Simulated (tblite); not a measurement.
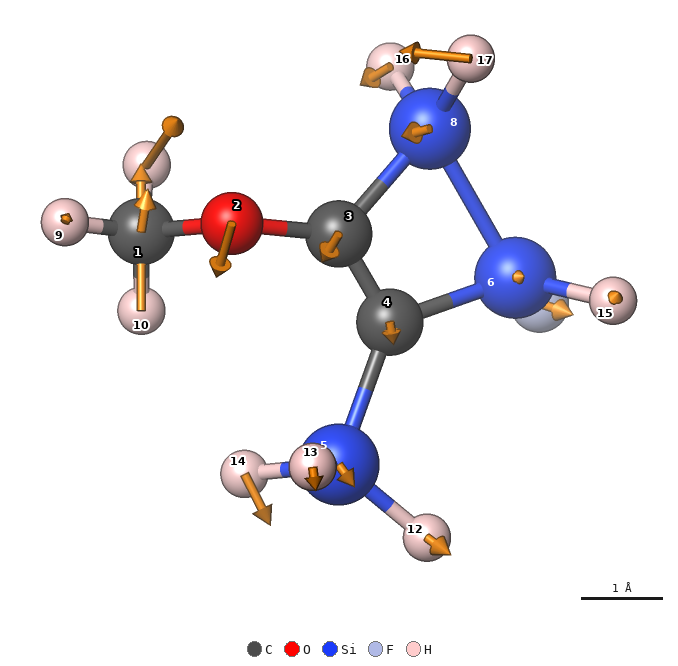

This is a relaxation of C₃H₉FOSi₃. The starting structure is drawn; orange arrows show the displacements, at their true length. The two geometries are superimposed by the best rigid fit.

The picture is a ball-and-stick view, seen at a tilt.

The calculation used tblite, GFN2-xTB geometry optimisation, gas phase. 

### Atoms of which element are displaced furthest, and by how much?

Hydrogen: up to 1.86 Å, against 0.91 Å for oxygen.

### What did the optimiser do to the structure, and how much energy did it gain?

An H atom moves most after the best rigid fit: 1.86 Å. Largest moves by element: H 1.86 Å, O 0.91 Å, C 0.57 Å, F 0.56 Å, Si 0.49 Å. Some distances before and after: Si–Si 2.159 → 2.316 Å, C–Si 1.797 → 1.918 Å, C–Si 1.777 → 1.894 Å, C–O 1.445 → 1.352 Å. Bond angles that change, for instance: Si–Si–H 118.1° → 130.4°, F–Si–H 110.4° → 100.2°, H–Si–H 112.8° → 105.2°. Among other motions, torsion angles change about C–O by about 90°. The energy falls by 1.449 eV in 157 geometry steps. The run took 2.4 s on 1 thread of Arm Neoverse N1, with other jobs on the host.
